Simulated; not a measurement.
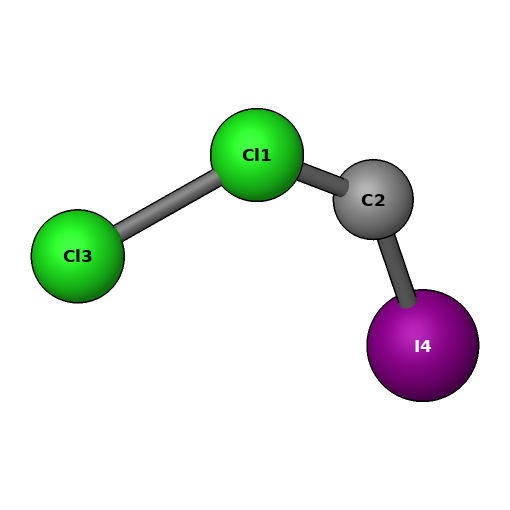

The questions are on Mulliken charges. State: charge +1, singlet. The geometry was computed by an optimisation with PBE0-D4/def2-TZVP. No frequency run is at hand to confirm it as a minimum. Properties computed with RKS PBE0-D4/def2-TZVP, core potentials on I.

Question: Which atom carries the highest charge (most positive or least negative)?

Answer: I4 (0.62 e).

Question: And the lowest?

Answer: Cl3 (−0.06 e).

List the Mulliken charges.

```
atom  value (e)
 Cl1       0.49
  C2      −0.05
 Cl3      −0.06
  I4       0.62
```

Mulliken values depend strongly on the basis set and can even reverse the polarity of a bond.

Run time: the PBE0-D4/def2-TZVP run behind this (4 atoms in its input) took 34 s on 2 threads of AMD EPYC 7R13. The host was shared with other jobs. The program was a development build.
